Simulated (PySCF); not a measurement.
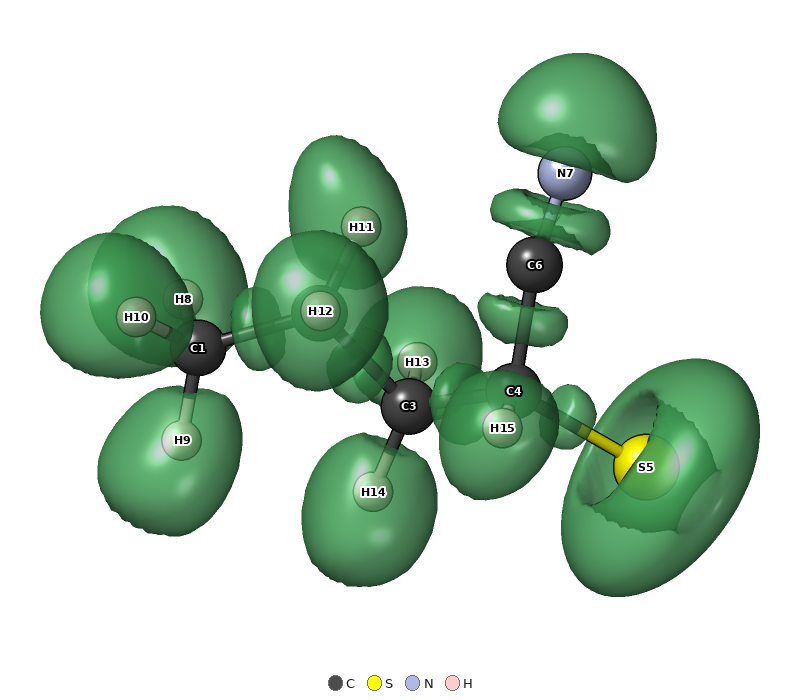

Figure 1: C5H8NS (charge −1). Isosurface of the ELF at 0.8 (green), seen at a tilt. Core shells and regions of very low density are left out.

Geometry: GFN2-xTB, normal-mode sample at 1000 K.

Method: wB97X-D/def2-SVPD, SCF density, gas phase in PySCF 2.14.0.

Input

```
{"job": {"kind": "uv", "xc": "wB97X-D", "basis": "def2-SVPD", "nstates": 5, "ntriplets": 2}, "charge": -1, "multiplicity": 1}
C     -2.020131     0.572809     0.064623
C     -0.490815     0.661385     0.239022
C      0.155175    -0.720444    -0.517676
C      1.495575    -0.774202     0.030026
S      2.686918    -2.074509    -0.744634
C      2.090251     0.617723    -0.028233
N      2.686877     1.579465    -0.131958
H     -2.234063     1.070044    -1.038394
H     -2.476163    -0.446901     0.075408
H     -2.535472     1.158524     0.767808
H      0.143635     1.490570    -0.354788
H     -0.284761     0.796324     1.414650
H      0.210004    -0.331273    -1.560631
H     -0.532859    -1.620460    -0.686824
H      1.419439    -1.074252     1.027313
```

Command:

```sh
OMP_NUM_THREADS=1 python probes_run.py task.json out
```

### What do the ELF domains correspond to?

At this value the surface marks out four regions between bonded C–C atoms (shared pairs), one region between bonded C–N atoms (shared pairs), one region between bonded C–S atoms (shared pairs), eight regions around hydrogen nuclei, one ring or bowl of non-bonding electrons around S and one lobe on N, pointing away from the bonds (lone pairs).

Values along the shortest contacts:
C–N (1.14 Å): the ELF peaks at about 0.85 between the atoms; a short, multiple covalent bond. C–C (1.45 Å): the ELF peaks at about 0.95 between the atoms, as expected for a covalent bond.

Time and hardware: the TDDFT wB97X-D/def2-SVPD run behind this (15 atoms in its input) took 72 s of wall time on one thread (processor not recorded).
